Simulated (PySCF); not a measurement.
## EPR calculation, with input and output: Ge$_{2}$H$_{4}$O$_{2}$

System: Ge$_{2}$H$_{4}$O$_{2}$, multiplicity 3, SMILES [OH][Ge][O][GeH3].
Method: UKS BHandHLYP, IGLO-III on O, def2-TZVP-core on Ge, pcH-1 on H, non-relativistic, mean-field spin-orbit, GIAO (PySCF 2.14.0).

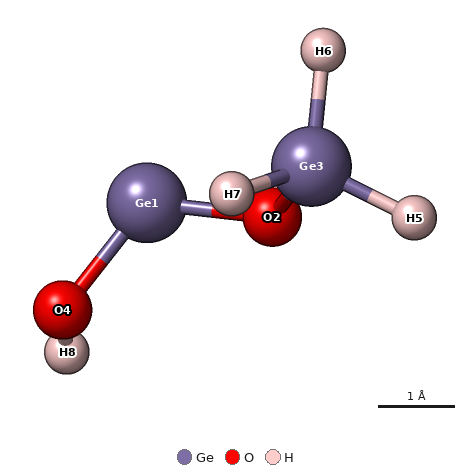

*The input geometry (ball-and-stick view, seen at a tilt; atoms are numbered from 1 in the order of the input). Sticks mark near contacts.*

**Results in brief**

| quantity | value |
| --- | --- |
| outcome | converged |
| total energy | −4306.792126 hartree |
| ⟨S²⟩ | 2.010 |
| isotropic g | 1.9923 |
| hardware | 1 CPU thread, shared host |
| wall time | 9.8 min |
| peak memory | 0.99 GiB |

**The input**
```
{"job": {"kind": "epr", "xc": "BHandHLYP"}, "charge": 0, "multiplicity": 3}
Ge     0.258216    -1.322225     1.049545
O     -0.786198    -0.345195    -0.033714
Ge    -0.588181     1.427315    -0.285276
O      1.574744    -2.267750     0.256859
H     -1.475387     1.736190    -1.501534
H     -1.085821     2.164890     0.970297
H      0.893914     1.739171    -0.556150
H      1.254812    -3.161024     0.072074
```

The first line tells a small driver script what to run in PySCF; the rest is the geometry in Å.

Run as:
```bash
OMP_NUM_THREADS=1 python <driver script> task.json out
```

**The program's output**
```
UKS, coarse grid
  cycle   1  E = -4306.54432207  |g| = 1.63e+00
  cycle   2  E = -4306.26856650  |g| = 1.36e+00
  cycle   3  E = -4306.70011029  |g| = 5.28e-01
  cycle   4  E = -4306.78866544  |g| = 1.19e-01
  cycle   5  E = -4306.79150236  |g| = 4.09e-02
  cycle   6  E = -4306.79206148  |g| = 1.66e-02
  cycle   7  E = -4306.79215391  |g| = 2.58e-03
  cycle   8  E = -4306.79216118  |g| = 8.26e-04
UKS, final grid
  cycle   1  E = -4306.79212605  |g| = 7.02e-04
  cycle   2  E = -4306.79212612  |g| = 9.26e-04
  cycle   3  E = -4306.79212637  |g| = 1.61e-04
  cycle   4  E = -4306.79212641  |g| = 1.35e-04
  cycle   5  E = -4306.79212645  |g| = 3.82e-05
  cycle   6  E = -4306.79212645  |g| = 2.93e-05
E = -4306.79212645 Eh   <S^2> = 2.0104 (exact 2.0000)
g shifts (ppm)      1          2          3
  rmc          -219       -219       -219
  gc             47         30         -7
  oz_so      -20672     -10346       1581
  total      -20845     -10536       1355
hyperfine (MHz)  atom isotope    a_iso     a_fc   dipolar eigenvalues
    0  73Ge    -293.35    -297.42    -36.47      4.96     31.51
    1   17O     -35.79     -35.57    -32.88     10.22     22.65
    2  73Ge      -6.80      -6.81     -0.49      0.13      0.36
    3   17O     -30.87     -30.59    -35.02     13.51     21.51
    4    1H       9.90       9.91     -1.16     -0.89      2.05
    5    1H      -2.35      -2.35     -1.64     -1.10      2.74
    6    1H      -1.85      -1.85     -1.91     -1.05      2.96
    7    1H       9.80       9.78    -12.22     -3.13     15.35
zero-field splitting (cm-1)  D = -5.4299  E = -1.7916  (spin-spin -0.1722, spin-orbit 5.5690)
```

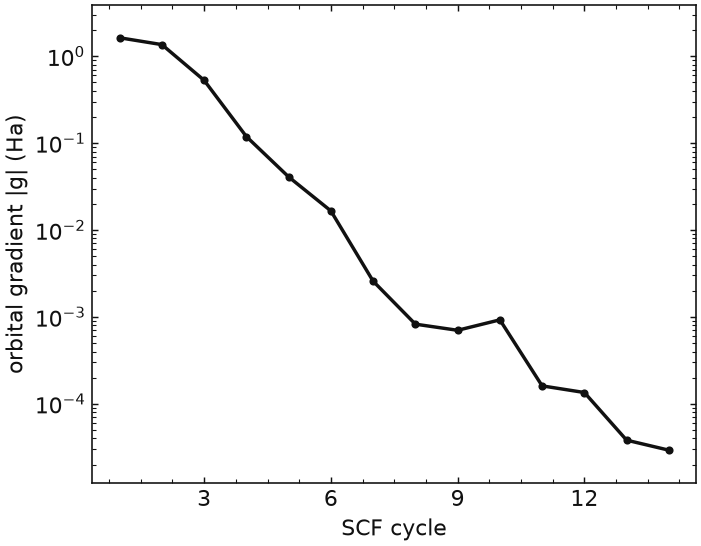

*Convergence of the self-consistent field: orbital gradient |g| against the SCF cycle.*

All cycles printed in the log are drawn one after another.

Hardware used: one thread of Arm Neoverse N1. The machine was shared with other jobs.
